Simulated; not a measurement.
# Phonon dispersion of BaTiO₃

BaTiO₃ in the cubic space group Pm3̄m, a = 3.970 Å. Frequencies computed with PBEsol by density-functional perturbation theory on 4 × 4 × 4 wavevectors (a plane-wave cutoff of 420 eV and 8 × 8 × 8 k-points), at the computed lattice constants.

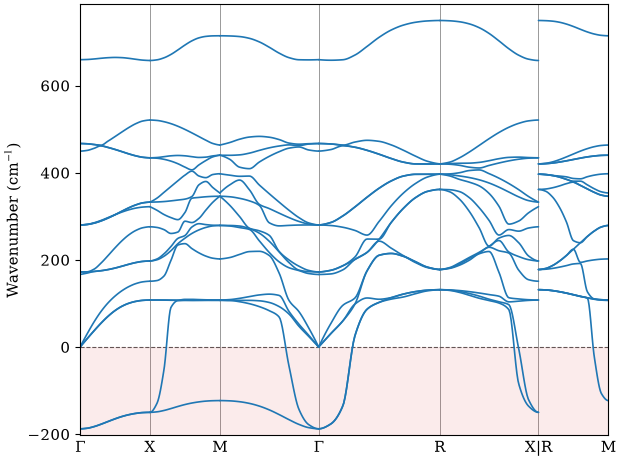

Imaginary frequencies are drawn below zero, as usual. Two branches dip below zero; the softest mode has 188i cm⁻¹, at Γ. In the harmonic approximation the energy therefore falls when the atoms are displaced along that mode, so this structure of BaTiO₃ isn't a minimum of the energy with PBEsol. Interpolated over the whole Brillouin zone, roughly 4 % of the modes are imaginary. Whether the structure survives at higher temperature isn't settled by this: that takes anharmonic calculations.

Measured cost: 12 min on 4 threads of Arm Neoverse V1, shared host (DFPT phonons, PBEsol, BaTiO3, 5 atoms, k-mesh 8×8×8, cutoff 420 eV, q-mesh 4×4×4).
